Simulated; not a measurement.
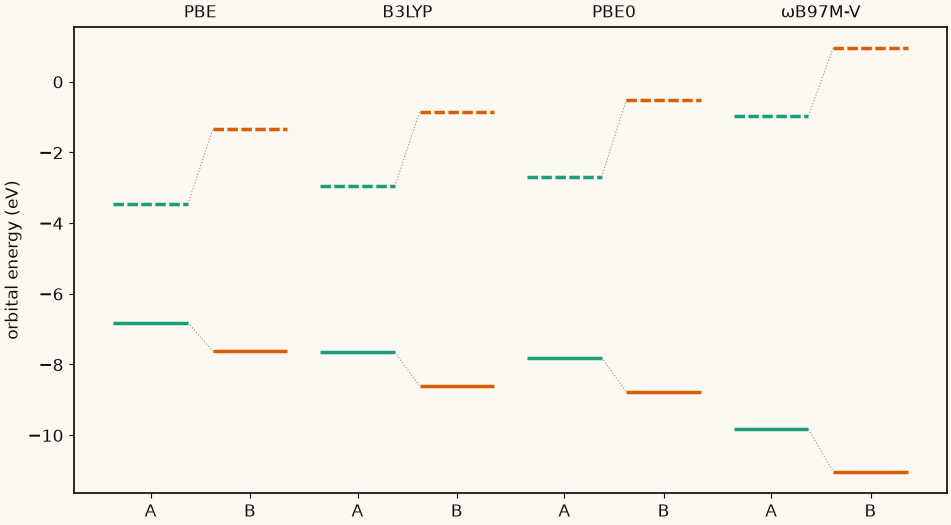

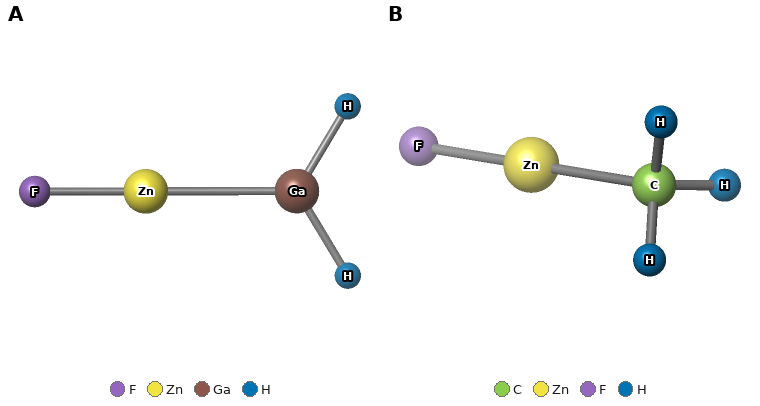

One change: A, ZnGaH₂F (SMILES [F][Zn][GaH2]), becomes B, CH₃FZn (SMILES [CH3][Zn][F]). GaH₂ on Zn is replaced by CH₃. HOMO (solid) and LUMO (dashed) computed in def2-TZVPP at PBE0-D4/def2-TZVP geometries, both minima by their frequencies, gas phase. Empty levels above zero depend strongly on the basis.

Question: What does the change do to HOMO and LUMO?

Answer: PBE: the HOMO falls by 0.81 eV, the LUMO rises by 2.11 eV, and the separation goes from 3.36 to 6.27 eV. B3LYP: the HOMO falls by 0.95 eV, the LUMO rises by 2.10 eV, and the separation goes from 4.70 to 7.75 eV. PBE0: the HOMO falls by 0.98 eV, the LUMO rises by 2.19 eV, and the separation goes from 5.11 to 8.27 eV. ωB97M-V: the HOMO falls by 1.20 eV, the LUMO rises by 1.92 eV, and the separation goes from 8.87 to 12.00 eV.

Question: Do the functionals agree on the effect?

Answer: They agree on the direction for both levels; the HOMO shift lies between −1.20 and −0.81 eV and the LUMO shift between 1.92 and 2.19 eV, while the separations themselves differ by up to 5.7 eV between functionals.
